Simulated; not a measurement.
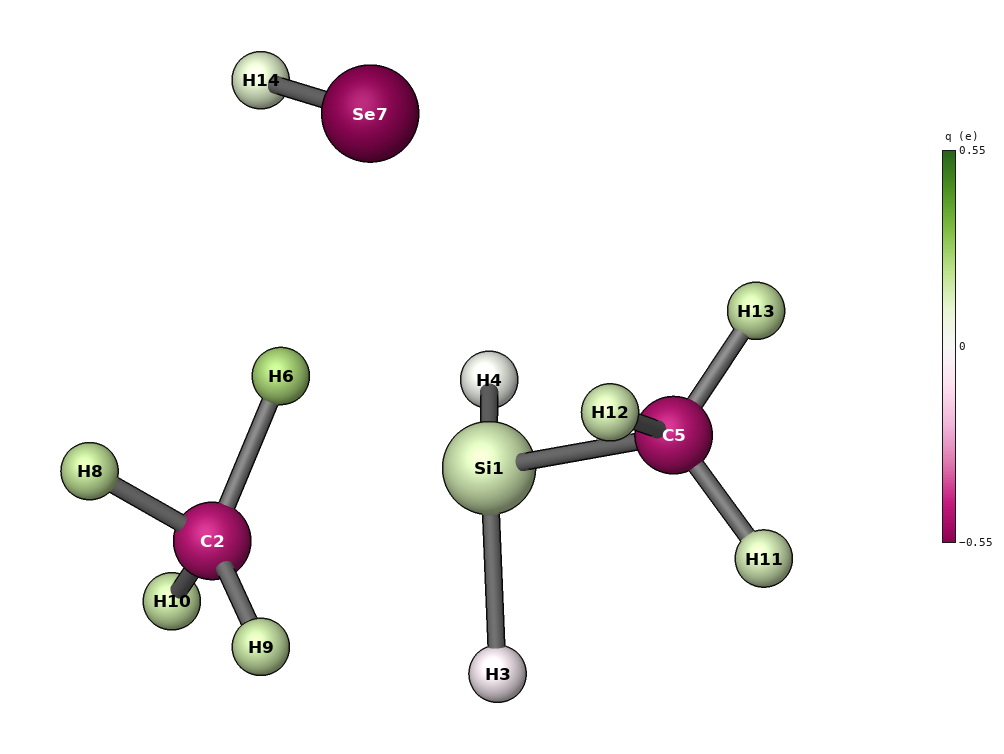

Atoms are coloured by their Mulliken charges. Computed geometry: PBE0-D4/def2-TZVP saddle-point search. Level of theory: RKS PBE0-D4/def2-TZVP.

Q: Which atom carries the highest charge (most positive or least negative)?

A: H6 (0.24 e).

Q: And the lowest?

A: Se7 (−0.53 e).

List the Mulliken charges.

| atom | value (e) |
| --- | --- |
| Si1 | 0.15 |
| C2 | −0.46 |
| H3 | −0.05 |
| H4 | 0.02 |
| C5 | −0.47 |
| H6 | 0.24 |
| Se7 | −0.53 |
| H8 | 0.19 |
| H9 | 0.16 |
| H10 | 0.17 |
| H11 | 0.14 |
| H12 | 0.15 |
| H13 | 0.17 |
| H14 | 0.11 |

Mulliken values depend strongly on the basis set and can even reverse the polarity of a bond.

The PBE0-D4/def2-TZVP vibrational analysis behind this (14 atoms in its input) needed 4.9 min of wall time on 8 threads of Intel Xeon at 2.5 GHz. The host was shared, and the program was a development build.
